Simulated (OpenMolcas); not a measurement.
**Multiconfigurational calculation, with input and output: Pt²⁺ complex**

- system: Pt²⁺ with 6 ligands (O; octahedron, 2.18 Å), embedded in MgO by model potentials and point charges, whose field is part of the energies.
- method: state-averaged SS-CASPT2, IPEA shift 0.25, imaginary shift 0.1 hartree, closed shells 5s 5p of the metal and the valence shells of the ligands correlated, active space 8 electrons in the shell 5d, basis ANO-RCC-VTZP on the metal and ANO-RCC-VDZP on the ligands, DKH2 scalar Hamiltonian, spin-orbit coupling by RASSI with atomic mean-field integrals (OpenMolcas)

### The input
```
&GATEWAY
Basis set
Pt.ANO-RCC-VTZP.
Pt1 0.0 0.0 0.0 Angstrom
End of basis
Basis set
O.ANO-RCC-VDZP.
L1 2.180000 0.000000 0.000000 Angstrom
L2 0.000000 2.180000 0.000000 Angstrom
L3 0.000000 0.000000 2.180000 Angstrom
End of basis
Basis set
Mg.EMB-AIMP.Pascual.10s4p.1s1p.ECP.MgO.
PseudoCharge
* 3 symmetry-unique lattice sites within 7.6 angstrom
End of basis
Basis set
Mg.EMB-AIMP.Pascual.0s.0s.ECP.MgO.
PseudoCharge
* 40 symmetry-unique lattice sites within 7.6 angstrom
End of basis
Basis set
O.EMB-AIMP.Pascual.0s.0s.ECP.MgO.
PseudoCharge
* 55 symmetry-unique lattice sites within 7.6 angstrom
End of basis
Symmetry
XYZ
AngMom=0.0 0.0 0.0
AMFI
RICD
XField
997 Angstrom 0
* Evjen-weighted lattice charges
&SEWARD
&RASSCF
FileOrb=start.orb
Symmetry=1
Spin=3
nActEl=8 0 0
Inactive=30 34
Ras2=5 0
CIRoot=10 10 1
SDav=10
CIMx=300
Iter=150 100
PrWF=0.3
OrbListing=Nothing
MaxOrb=0
LevShft=1.0
>>> COPY $Project.JobIph JOB001
&RASSCF
FileOrb=start.orb
Symmetry=1
Spin=1
nActEl=8 0 0
Inactive=30 34
Ras2=5 0
CIRoot=15 15 1
SDav=15
CIMx=300
Iter=150 100
PrWF=0.3
OrbListing=Nothing
MaxOrb=0
LevShft=1.0
>>> COPY $Project.JobIph JOB002
&RASSI
NrOfJobIphs=2 10 15
1 2 3 4 5 6 7 8 9 10
1 2 3 4 5 6 7 8 9 10 11 12 13 14 15
IphNames
JOB001
JOB002
EJob
SpinOrbit
DIPRint=1.0
SOCoupling=1000.0
Subsets=2
Property=9
'ANGMOM' 1 'ANGMOM' 2 'ANGMOM' 3 'MLTPL  1' 1 'MLTPL  1' 2 'MLTPL  1' 3
'AMFI' 1 'AMFI' 2 'AMFI' 3
SOProperty=3
'ANGMOM' 1 'ANGMOM' 2 'ANGMOM' 3
>>> COPY JOB001 $Project.JobIph
&CASPT2
Multistate=10 1 2 3 4 5 6 7 8 9 10
NoMult
Frozen=17 19
IPEA=0.25
Imaginary=0.1
MaxIter=60
WThr=0.0 0.3 0.05
PrWF=0.5
NoMix
>>> COPY JOB002 $Project.JobIph
&CASPT2
Multistate=15 1 2 3 4 5 6 7 8 9 10 11 12 13 14 15
NoMult
Frozen=17 19
IPEA=0.25
Imaginary=0.1
MaxIter=60
WThr=0.0 0.3 0.05
PrWF=0.5
NoMix
```

The file start.orb holds starting orbitals from an earlier step. A driver script formed the levels outside the program, from RASSI's spin-orbit matrix and the CASPT2 energies (for multi-state variants, the effective Hamiltonian), averaged over the components of each term or state. The log and the time are those of the CASPT2 step.

Run as:
```bash
OMP_NUM_THREADS=1 MOLCAS_MEM=2457 MOLCAS_PROJECT=a pymolcas a.inp > a.log  # once for each step of the input, in one work folder
```

### Log (extracts)
```
--- CASPT2 ---
Orbital specifications:
      -----------------------

      Symmetry species                           1   2
                                                ag  au
      Frozen orbitals                           17  19
      Inactive orbitals                         13  15
      Active orbitals                            5   0
      Secondary orbitals                        61  62
      Deleted orbitals                           0   0
      Number of basis functions                 96  96
Type of calculation                        SS-CASPT2
      Fock operator                              state-specific
      IPEA shift                                 0.25
      Real shift                                 0.00
      Imaginary shift                            0.10
      The input orbitals will be transformed to quasi-canonical
Reference energy:      -18855.1468442109
      E2 (Non-variational):      -1.7661621868
      Shift correction:          -0.0014252689
      E2 (Variational):          -1.7675874557
      Total energy:          -18856.9144316666
      Residual norm:              0.0000001033
      Reference weight:           0.68669
      Contributions to the CASPT2 correlation energy
      Active & Virtual Only:         -0.1656288709
      One Inactive Excited:          -0.3677165911
      Two Inactive Excited:          -1.2328167248
Reference energy:      -18855.0359162053
      E2 (Non-variational):      -1.7572687546
      Shift correction:          -0.0014396804
      E2 (Variational):          -1.7587084351
      Total energy:          -18856.7946246404
      Residual norm:              0.0000004333
      Reference weight:           0.68740
      Contributions to the CASPT2 correlation energy
      Active & Virtual Only:         -0.1612006664
      One Inactive Excited:          -0.3701456984
      Two Inactive Excited:          -1.2259223899
::    CASPT2 Root  1     Total energy: -18856.91443167
::    CASPT2 Root  2     Total energy: -18856.79462464
::    CASPT2 Root  3     Total energy: -18856.79463294
::    CASPT2 Root  4     Total energy: -18856.79423298
::    CASPT2 Root  5     Total energy: -18856.77039569
::    CASPT2 Root  6     Total energy: -18856.77039470
::    CASPT2 Root  7     Total energy: -18856.77037742
::    CASPT2 Root  8     Total energy: -18856.66800266
::    CASPT2 Root  9     Total energy: -18856.66812103
::    CASPT2 Root 10     Total energy: -18856.66791901
--- CASPT2 ---
Orbital specifications:
      -----------------------

      Symmetry species                           1   2
                                                ag  au
      Frozen orbitals                           17  19
      Inactive orbitals                         13  15
      Active orbitals                            5   0
      Secondary orbitals                        61  62
      Deleted orbitals                           0   0
      Number of basis functions                 96  96
Type of calculation                        SS-CASPT2
      Fock operator                              state-specific
      IPEA shift                                 0.25
      Real shift                                 0.00
      Imaginary shift                            0.10
      The input orbitals will be transformed to quasi-canonical
Reference energy:      -18855.0954104104
      E2 (Non-variational):      -1.7905056060
      Shift correction:          -0.0016152277
      E2 (Variational):          -1.7921208337
      Total energy:          -18856.8875312442
      Residual norm:              0.0000001500
      Reference weight:           0.67897
      Contributions to the CASPT2 correlation energy
      Active & Virtual Only:         -0.1669876670
      One Inactive Excited:          -0.3886986581
      Two Inactive Excited:          -1.2348192809
Reference energy:      -18855.0954104103
      E2 (Non-variational):      -1.7904298712
      Shift correction:          -0.0016175149
      E2 (Variational):          -1.7920473861
      Total energy:          -18856.8874577964
      Residual norm:              0.0000001503
      Reference weight:           0.67896
      Contributions to the CASPT2 correlation energy
      Active & Virtual Only:         -0.1669199181
      One Inactive Excited:          -0.3886905637
      Two Inactive Excited:          -1.2348193893
::    CASPT2 Root  1     Total energy: -18856.88753124
::    CASPT2 Root  2     Total energy: -18856.88745780
::    CASPT2 Root  3     Total energy: -18856.85301675
::    CASPT2 Root  4     Total energy: -18856.76698184
::    CASPT2 Root  5     Total energy: -18856.76695268
::    CASPT2 Root  6     Total energy: -18856.76698156
::    CASPT2 Root  7     Total energy: -18856.75636028
::    CASPT2 Root  8     Total energy: -18856.75691933
::    CASPT2 Root  9     Total energy: -18856.75706122
::    CASPT2 Root 10     Total energy: -18856.64190451
::    CASPT2 Root 11     Total energy: -18856.64190419
::    CASPT2 Root 12     Total energy: -18856.64187631
::    CASPT2 Root 13     Total energy: -18856.64199587
::    CASPT2 Root 14     Total energy: -18856.64196999
::    CASPT2 Root 15     Total energy: -18856.59205932
```

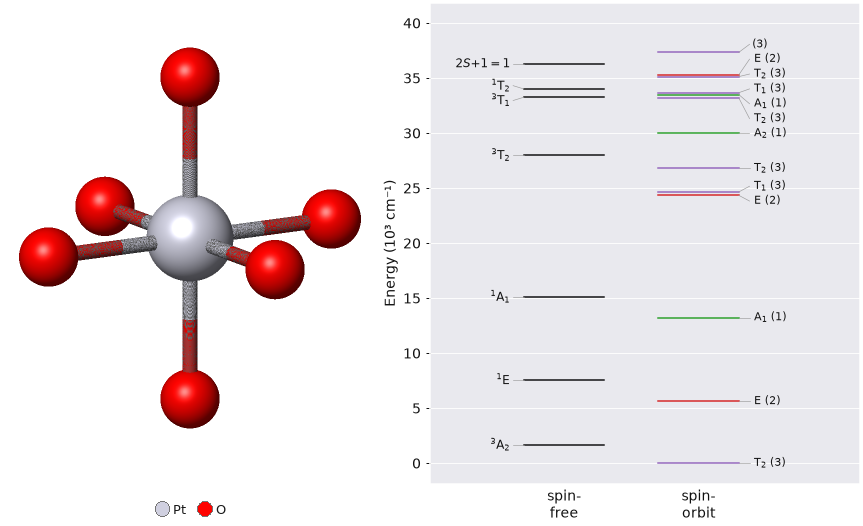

Pt²⁺ (5d⁸) as a dopant in MgO, a cluster with its 6 nearest O²⁻ at 2.180 Å (octahedron) embedded in model potentials and point charges; the geometry was set, not optimised, and its levels. Labels give the representation in O, Td, D4 or D3 as the site allows (double group for half-integer spin) where it could be assigned and, in brackets, the degeneracy; spin-free states, where drawn, share the zero of the spin-orbit levels. The ground level is T₂, 3-fold degenerate, 99 % from states of spin multiplicity 3. The next level lies at 5,620 cm⁻¹ (E). The lowest spin-free state is ³A₂; of the same spin there follow at 26,300 cm⁻¹ (³T₂) and 31,600 cm⁻¹ (³T₁) above it.

### Key numbers

- outcome: converged
- energy of the lowest spin-free term: −18856.91443 hartree
- energy of the lowest spin-orbit level: −18856.92194 hartree
- CASPT2 correlation energy: −1.7676 hartree
- largest spread among components of a term: 153.8 cm⁻¹
- lowest reference weight: 0.672
- hardware: 1 thread of Arm Neoverse V1, 24 GiB of memory available, shared host
- wall time: 2.7 min
- peak memory: 0.59 GiB

### Notes

The components of ¹ (unassigned), which symmetry makes degenerate, are split by 154 cm⁻¹ in CASPT2, and those of 1 more by over 50 cm⁻¹. This is an artefact; the levels of such states rest on averages and are uncertain by about as much. Caveats: the geometry is set by hand, with no relaxation.
